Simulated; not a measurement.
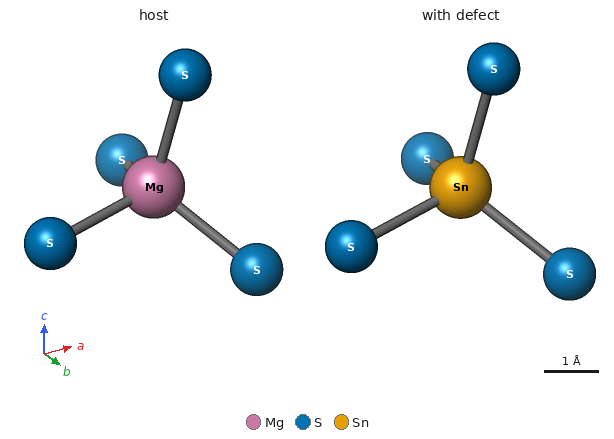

Left: perfect MgS. Right: the same region with one point defect, after relaxing the atoms in a supercell of 64 sites. Style: ball-and-stick. Shown: the atoms within 3.8 Å of one point, from a free direction.

Computed with an electronic-structure code, DFT, PBEsol, PAW, plane waves. Set-up: plane-wave cutoff 420 eV; k-point mesh 1 × 1 × 1; mesh shifted by (0.25, 0.25, 0.25); collinear spin. Fermi-Dirac smearing of 0.01 eV. A uniform background neutralises the charged cell. The axes drawn are those of the host's conventional cell.

Q: What kind of defect was made?

A: A magnesium atom is replaced by tin.

The charge state of the cell is +1.

Q: What does the relaxation do around it?

A: In the host the Mg atom has 4 S at 2.45 Å; the Sn atom ends with 4 S at 2.58 Å. Of the host's atoms, a sulfur atom moves furthest from its site, by 0.14 Å. The cell's net moment is 1.00 μB.

Limits of the set-up: the cell is charged, on a uniform background, and energies carry no finite-size correction.

Timing: the PBEsol relaxation behind this (64 atoms in its input) took 7.7 s of wall time on one NVIDIA GB300 GPU, with 8 threads of Arm Neoverse V2. The machine was shared, and the program was a development build.
